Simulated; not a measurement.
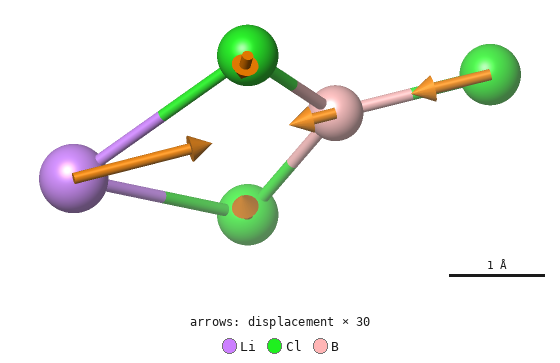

A relaxation of LiBCl₃ (charge +1). The starting structure is drawn; orange arrows show the displacements, magnified 30 times. The two geometries are superimposed by the best rigid fit.

A ball-and-stick model, seen from a free direction.

Level of theory: RKS PBE0-D4/def2-TZVP. (force threshold 0.005 eV/Å; at most 200 steps)

Q: Which element moves most?

A: Lithium: up to 0.051 Å, against 0.029 Å for chlorine.

Q: What happened in the run?

A: The energy falls by 1.60 kJ/mol in 4 accepted moves (5 points after the start). Largest force component: 0.4 eV/Å at the start, 0.00064 eV/Å at the end. The line search rejected the trial step at point 2 of the run, counted from 0. The largest move after the best rigid fit is that of the Li atom, 0.051 Å. By element the largest moves are Li 0.051 Å, Cl 0.029 Å, B 0.017 Å. Among the contacts that change: Cl–Li 2.436 → 2.386 Å, B–Cl 1.790 → 1.771 Å, B–Cl 1.701 → 1.689 Å.

Run time: the PBE0-D4/def2-TZVP relaxation behind this (5 atoms in its input) took 12 s of wall time on 4 threads of Arm Neoverse V2. The command was `dft run in.yaml --threads 4 --pin off --events-out ev --progress --plain --max-ram 9574MiB`. The host was shared, and the program was a development build.
